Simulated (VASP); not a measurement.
## H-terminated Si(111): relaxation, ionisation energy and affinity

Aim: ionisation energy and electron affinity of H-terminated Si(111), from a slab and a bulk run lined up through core potentials.

Main program and level: VASP 6.6.1; PBEsol; plane waves and PAW (Si), in the first sound run; inputs show where later runs differ.

## Step 1: The starting structure

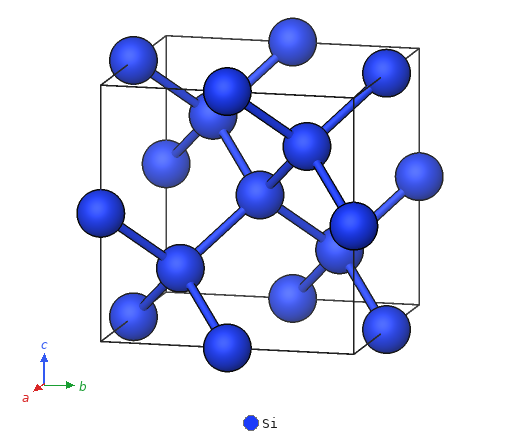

Start, viewed slightly off an axis; silicon blue. This picture shows the conventional cell, with its axes. Some periodic images of atoms are drawn too.

## Step 2: Relaxing the bulk crystal

First cell and atoms are relaxed at a raised cutoff, so that later runs start from this functional's own cell.

Input file INCAR:

```
SYSTEM = Si
PREC = Accurate
ENCUT = 350
EDIFF = 1E-06
NELM = 120
ISMEAR = 0
SIGMA = 0.03
LREAL = .FALSE.
ALGO = Normal
GGA = PS
NBANDS = 10
LORBIT = 11
LWAVE = .FALSE.
LCHARG = .FALSE.
KPAR = 4
IBRION = 2
NSW = 40
ISIF = 3
EDIFFG = -0.02
POTIM = 0.4
```

Input file POSCAR:

```
Si
1.0
    0.0000000000      2.7150000000      2.7150000000
    2.7150000000      0.0000000000      2.7150000000
    2.7150000000      2.7150000000      0.0000000000
Si
2
Direct
    0.0000000000      0.0000000000      0.0000000000
    0.2500000000      0.2500000000      0.2500000000
```

Input file KPOINTS:

```
Automatic mesh
0
Gamma
6 6 6
0 0 0
```

PAW data sets: Si (PBE family, release 64).

Command:

```
> mpirun -np 4 vasp_std
```

The program printed:

```text
[banner, memory and clock lines left out]
running    4 mpi-ranks, on    1 nodes
 distrk:  each k-point on    1 cores,    4 groups
 distr:  one band on    1 cores,    1 groups

 POSCAR found type information on POSCAR Si
 POSCAR found :  1 types and       2 ions
|                                                                             |
|               ----> ADVICE to this user running VASP <----                  |
|                                                                             |
|     You enforced a specific xc type in the INCAR file but a different       |
|     [... a line on the potential file left out ...]
|     I HOPE YOU KNOW WHAT YOU ARE DOING!                                     |
|                                                                             |

 LDA part: xc-table for (Slater+PW92), standard interpolation
 POSCAR, INCAR and KPOINTS ok, starting setup
 FFT: planning ... GRIDC
 FFT: planning ... GRID_SOFT
 FFT: planning ... GRID
 WAVECAR not read
 entering main loop
       N       E                     dE             d eps       ncg     rms          rms(c)
DAV:   1     0.203740583548E+01    0.20374E+01   -0.25667E+03   320   0.442E+02
DAV:   2    -0.112452083271E+02   -0.13283E+02   -0.12137E+02   442   0.696E+01
DAV:   3    -0.116908999952E+02   -0.44569E+00   -0.44466E+00   406   0.111E+01
DAV:   4    -0.116946684281E+02   -0.37684E-02   -0.37678E-02   414   0.120E+00
DAV:   5    -0.116946846753E+02   -0.16247E-04   -0.16247E-04   404   0.725E-02    0.501E+00
DAV:   6    -0.115371440036E+02    0.15754E+00   -0.89086E-02   358   0.128E+00    0.300E+00
DAV:   7    -0.114653148531E+02    0.71829E-01   -0.15765E-01   358   0.179E+00    0.188E-01
DAV:   8    -0.114658921677E+02   -0.57731E-03   -0.52742E-03   354   0.438E-01    0.799E-02
DAV:   9    -0.114659522586E+02   -0.60091E-04   -0.88309E-05   436   0.649E-02    0.543E-02
DAV:  10    -0.114659635571E+02   -0.11298E-04   -0.10489E-05   378   0.190E-02    0.761E-03
DAV:  11    -0.114659632574E+02    0.29967E-06   -0.45682E-07   280   0.366E-03
   1 F= -.11465963E+02 E0= -.11465963E+02  d E =-.114660E+02
 curvature:   0.00 expect dE= 0.000E+00 dE for cont linesearch  0.000E+00
 trial: gam= 0.00000 g(F)=  0.415E-47 g(S)=  0.402E-03 ort = 0.000E+00 (trialstep = 0.100E+01)
 search vector abs. value=  0.402E-03
 bond charge predicted
       N       E                     dE             d eps       ncg     rms          rms(c)
DAV:   1    -0.114662226733E+02   -0.25912E-03   -0.48389E-03   340   0.322E-01    0.668E-02
DAV:   2    -0.114661294784E+02    0.93195E-04   -0.96329E-05   344   0.533E-02    0.410E-02
DAV:   3    -0.114660815243E+02    0.47954E-04   -0.95900E-05   334   0.413E-02    0.119E-02
DAV:   4    -0.114660812735E+02    0.25081E-06   -0.14601E-06   316   0.836E-03
   2 F= -.11466081E+02 E0= -.11466081E+02  d E =-.118016E-03
 trial-energy change:   -0.000118  1 .order   -0.000125   -0.000402    0.000151
 step:   0.7105(harm=  0.7263)  dis= 0.00000  next Energy=   -11.466103 (dE=-0.140E-03)
 reached required accuracy - stopping structural energy minimisation
```

It took 3 s on 4 MPI ranks of Intel Xeon Platinum 8488C (Sapphire Rapids), shared host; peak memory 0.48 GiB; 9.2 s of CPU time.

The logs omit lines about the potential files and the build; timing stands in the text.

Parts of OUTCAR (step 2):

```text
ion  position               nearest neighbor table
   1  0.000  0.000  0.000-   2 2.35   2 2.35   2 2.35   2 2.35
   2  0.250  0.250  0.250-   1 2.35   1 2.35   1 2.35   1 2.35

  LATTYP: Found a face centered cubic cell.
 ALAT       =     5.4300000000

 Subroutine GETGRP returns: Found 48 space group operations
 (whereof 24 operations were pure point group operations)

The static configuration has the point symmetry T_d .
 The point group associated with its full space group is O_h .

 Found     16 irreducible k-points:

   k-points           NKPTS =     16   k-points in BZ     NKDIM =     16   number of bands    NBANDS=     10

   dimension x,y,z NGX =    24 NGY =   24 NGZ =   24
   dimension x,y,z NGXF=    48 NGYF=   48 NGZF=   48

   ENCUT  =  350.0 eV  25.72 Ry    5.07 a.u.   5.86  5.86  5.86*2*pi/ulx,y,z

   NELECT =       8.0000    total number of electrons

 k-points in reciprocal lattice and weights: Automatic mesh
   0.00000000  0.00000000  0.00000000       0.005
   0.16666667  0.00000000  0.00000000       0.037
   0.33333333  0.00000000  0.00000000       0.037
   0.50000000  0.00000000  0.00000000       0.019
   0.16666667  0.16666667  0.00000000       0.028
   0.33333333  0.16666667  0.00000000       0.111
   0.50000000  0.16666667  0.00000000       0.111
  -0.33333333  0.16666667  0.00000000       0.111
  -0.16666667  0.16666667  0.00000000       0.056
[...]
-0.33333333  0.33333333  0.16666667       0.111
  -0.33333333  0.50000000  0.16666667       0.056

 average (electrostatic) potential at core
       1 -83.0731       2 -83.0731

 E-fermi :   5.8880

 k-point     1 :       0.0000    0.0000    0.0000
  band No.  band energies     occupation
      1      -6.2080      2.00000
      2       5.7549      2.00000
      3       5.7549      2.00000
      4       5.7549      2.00000
      5       8.2667      0.00000
      6       8.2667      0.00000
      7       8.2667      0.00000
      8       9.0276      0.00000
      9      13.4393      0.00000
    ...

 k-point     2 :       0.1667    0.0000    0.0000
  band No.  band energies     occupation
      1      -5.8467      2.00000
      2       3.3577      2.00000
      3       5.3010      2.00000
      4       5.3010      2.00000
      5       8.0285      0.00000
      6       8.9169      0.00000
      7       8.9169      0.00000
      8      11.1210      0.00000
      9      12.7789      0.00000
    ...

 k-point     3 :       0.3333    0.0000    0.0000
  band No.  band energies     occupation
      1      -4.8295      2.00000
      2       0.3994      2.00000
      3       4.7511      2.00000
      4       4.7511      2.00000
      5       7.4295      0.00000
      6       9.2005      0.00000
      7       9.2005      0.00000
      8      13.4441      0.00000
      9      13.6739      0.00000
    ...

  Total       -0.0313902     -0.0313902     -0.0313902      0.0000000      0.0000000     -0.0000000
  in kB       -1.2504690     -1.2504690     -1.2504690      0.0000000      0.0000000     -0.0000000
  external PRESSURE =      -1.2504690 kB  Pullay stress =       0.0000000 kB

  energy-cutoff  :      350.00
  volume of cell :       40.22
      direct lattice vectors                 reciprocal lattice vectors
     0.000000000  2.719363274  2.719363274    -0.183866571  0.183866571  0.183866571
     2.719363274  0.000000000  2.719363274     0.183866571 -0.183866571  0.183866571
     2.719363274  2.719363274 -0.000000000     0.183866571  0.183866571 -0.183866571

 POSITION                                       TOTAL-FORCE (eV/Angst)
 -----------------------------------------------------------------------------------
      2.71936      2.71936      5.43873        -0.000000     -0.000000     -0.000000
      1.35968      1.35968      1.35968         0.000000      0.000000      0.000000
 -----------------------------------------------------------------------------------
    total drift:                               -0.000000     -0.000000     -0.000000

  FREE ENERGIE OF THE ION-ELECTRON SYSTEM (eV)
  ---------------------------------------------------
  free  energy   TOTEN  =       -11.4660812735 eV

  energy  without entropy=      -11.4660812735  energy(sigma->0) =      -11.46608127

 reached required accuracy - stopping structural energy minimisation

 total charge
# of ion       s       p       d       tot
------------------------------------------
    1        0.750   0.940   0.000   1.690
    2        0.750   0.940   0.000   1.690
--------------------------------------------------
tot          1.499   1.881   0.000   3.380

[... 3 further parts left out ...]
```

CONTCAR:

```
Si
   1.00000000000000
     0.0000000000000000    2.7193632736543036    2.7193632736543036
     2.7193632736543036    0.0000000000000000    2.7193632736543036
     2.7193632736543036    2.7193632736543036   -0.0000000000000000
  Si
     2
Direct
     1.0000000000000000    1.0000000000000000    0.0000000000000000
     0.2500000000000000    0.2500000000000000    0.2500000000000000
```

The PAW data sets were made with PBE, which is usual practice but a small mismatch for other functionals. The run keeps the 48 symmetry operations of its start, so it cannot find a distortion of lower symmetry.

Relaxation path:

```csv
step,energy less that of the first step (eV),largest force (eV/Å),pressure (GPa),volume (Å³)
1,0.0000,0.0000,0.33,40.03
2,-0.0001,0.0000,-0.12,40.22
```

```csv
"conventional cell, symmetrised",before,after,change
a (Å),5.430,5.439,+0.2 %
b (Å),5.430,5.439,+0.2 %
c (Å),5.430,5.439,+0.2 %
volume (Å³/atom),20.01,20.11,+0.5 %
```

Final coordinates:

```
Si
1.0
     0.00000    2.71936    2.71936
     2.71936    0.00000    2.71936
     2.71936    2.71936    0.00000
Si
2
Direct
  0.00000 0.00000 0.00000
  0.25000 0.25000 0.25000
```

Numbers from this step:

```
electronic cycles   : 15
electrons           : 8
free energy (TOTEN) : -11.47 eV
Fermi energy        : 5.888 eV
```

The run ended after 2 ionic steps, 0.000 eV below its first step, once forces and stress met EDIFFG = -0.02.

## Step 3: Band edges of the bulk

A static bulk run at the slab's cutoff gives the band edges and the core potentials that tie them to the slab.

Input file INCAR:

```
SYSTEM = Si
PREC = Normal
ENCUT = 320
EDIFF = 1E-06
NELM = 120
ISMEAR = 0
SIGMA = 0.03
LREAL = .FALSE.
ALGO = Normal
GGA = PS
NBANDS = 10
LORBIT = 11
LWAVE = .FALSE.
LCHARG = .FALSE.
KPAR = 4
```

Input file POSCAR:

```
Si
1.0
    0.0000000000      2.7193632737      2.7193632737
    2.7193632737      0.0000000000      2.7193632737
    2.7193632737      2.7193632737      0.0000000000
Si
2
Direct
    0.0000000000      0.0000000000      0.0000000000
    0.2500000000      0.2500000000      0.2500000000
```

Input file KPOINTS:

```
Automatic mesh
0
Gamma
14 14 14
0 0 0
```

Command:

```
> mpirun -np 4 vasp_std
```

The program printed:

```text
[banner, memory and clock lines left out]
running    4 mpi-ranks, on    1 nodes
 distrk:  each k-point on    1 cores,    4 groups
 distr:  one band on    1 cores,    1 groups

 POSCAR found type information on POSCAR Si
 POSCAR found :  1 types and       2 ions
 [... a notice as in an earlier step ...]

 LDA part: xc-table for (Slater+PW92), standard interpolation
 POSCAR, INCAR and KPOINTS ok, starting setup
 FFT: planning ... GRIDC
 FFT: planning ... GRID_SOFT
 FFT: planning ... GRID
 WAVECAR not read
 entering main loop
       N       E                     dE             d eps       ncg     rms          rms(c)
DAV:   1     0.871321123895E+00    0.87132E+00   -0.24592E+03  2080   0.419E+02
DAV:   2    -0.113952057961E+02   -0.12267E+02   -0.11773E+02  2976   0.674E+01
DAV:   3    -0.117083674156E+02   -0.31316E+00   -0.31280E+00  2584   0.969E+00
DAV:   4    -0.117103951672E+02   -0.20278E-02   -0.20275E-02  2562   0.982E-01
DAV:   5    -0.117104133950E+02   -0.18228E-04   -0.18228E-04  2602   0.791E-02    0.500E+00
DAV:   6    -0.115587440594E+02    0.15167E+00   -0.86214E-02  2330   0.125E+00    0.300E+00
DAV:   7    -0.114895476960E+02    0.69196E-01   -0.15253E-01  2368   0.175E+00    0.185E-01
DAV:   8    -0.114900637166E+02   -0.51602E-03   -0.51539E-03  2346   0.430E-01    0.794E-02
DAV:   9    -0.114901190576E+02   -0.55341E-04   -0.86145E-05  2800   0.626E-02    0.543E-02
DAV:  10    -0.114901300534E+02   -0.10996E-04   -0.10858E-05  2352   0.191E-02    0.825E-03
DAV:  11    -0.114901297345E+02    0.31885E-06   -0.39928E-07  1624   0.346E-03
   1 F= -.11490130E+02 E0= -.11490130E+02  d E =-.539210E-12
```

Run time: 4 s. Hardware: 4 MPI ranks; peak memory 0.47 GiB.

Parts of OUTCAR (step 3):

```text
  LATTYP: Found a face centered cubic cell.
 ALAT       =     5.4387265474

 Found    104 irreducible k-points:

   k-points           NKPTS =    104   k-points in BZ     NKDIM =    104   number of bands    NBANDS=     10

   dimension x,y,z NGX =    18 NGY =   18 NGZ =   18
   dimension x,y,z NGXF=    36 NGYF=   36 NGZF=   36

   ENCUT  =  320.0 eV  23.52 Ry    4.85 a.u.   5.61  5.61  5.61*2*pi/ulx,y,z

   NELECT =       8.0000    total number of electrons

 E-fermi :   5.8709

 k-point     1 :       0.0000    0.0000    0.0000
  band No.  band energies     occupation
      1      -6.2150      2.00000
      2       5.7460      2.00000
      3       5.7460      2.00000
      4       5.7460      2.00000
      5       8.2634      0.00000
      6       8.2634      0.00000
      7       8.2634      0.00000
      8       9.0185      0.00000
      9      13.4461      0.00000
    ...

 k-point     2 :       0.0714    0.0000    0.0000
  band No.  band energies     occupation
      1      -6.1481      2.00000
      2       5.0721      2.00000
      3       5.6364      2.00000
      4       5.6364      2.00000
      5       8.3127      0.00000
      6       8.4238      0.00000
      7       8.4238      0.00000
      8       9.5214      0.00000
      9      13.2265      0.00000
    ...

  Total       -0.0581472     -0.0581472     -0.0581472      0.0000000      0.0000000     -0.0000000
  in kB       -2.3163692     -2.3163692     -2.3163692      0.0000000      0.0000000     -0.0000000
  external PRESSURE =      -2.3163692 kB  Pullay stress =       0.0000000 kB

  energy-cutoff  :      320.00
  volume of cell :       40.22
      direct lattice vectors                 reciprocal lattice vectors
     0.000000000  2.719363274  2.719363274    -0.183866571  0.183866571  0.183866571
     2.719363274  0.000000000  2.719363274     0.183866571 -0.183866571  0.183866571
     2.719363274  2.719363274  0.000000000     0.183866571  0.183866571 -0.183866571

 POSITION                                       TOTAL-FORCE (eV/Angst)
 -----------------------------------------------------------------------------------
      0.00000      0.00000      0.00000         0.000000      0.000000      0.000000
      1.35968      1.35968      1.35968        -0.000000     -0.000000     -0.000000
 -----------------------------------------------------------------------------------
    total drift:                               -0.000000     -0.000000     -0.000000

  FREE ENERGIE OF THE ION-ELECTRON SYSTEM (eV)
  ---------------------------------------------------
  free  energy   TOTEN  =       -11.4901297345 eV

  energy  without entropy=      -11.4901297345  energy(sigma->0) =      -11.49012973

 total charge
# of ion       s       p       d       tot
------------------------------------------
    1        0.753   0.938   0.000   1.691
    2        0.753   0.938   0.000   1.691
--------------------------------------------------
tot          1.506   1.875   0.000   3.381

[... 2 parts as in an earlier step ...]

[... 7 further parts left out ...]
```

The gap is read on the k-mesh alone, so it is an upper bound where the band edges lie off the mesh.

Numbers from this step:

```yaml
electronic_cycles: 11
free_energy_toten: -11.49 eV
fermi_energy: 5.871 eV
metallic: no
gap_on_the_k_mesh: 0.4662 eV
least_direct_gap_on_the_k_mesh: 2.517 eV
```

(Continued in part 2 of 3.)

[Lines on the potential files, build, host, timing and source positions are cut from VASP's logs without a mark.]

[Logs are printed without paths, hosts, clocks, repeated set-up lines and the standing remarks that a program may print on its own settings, such as how far it seeks lower states.]

[Hosts, paths, dates, database ids (printed as entryN), source tags and the programs' standing remarks are cut or masked in the printed files.]

[Runs that stopped without an error message from VASP are left out.]

[In band tables of VASP the shares of atoms and orbitals are scaled to a sum of 1 inside the atoms' spheres.]
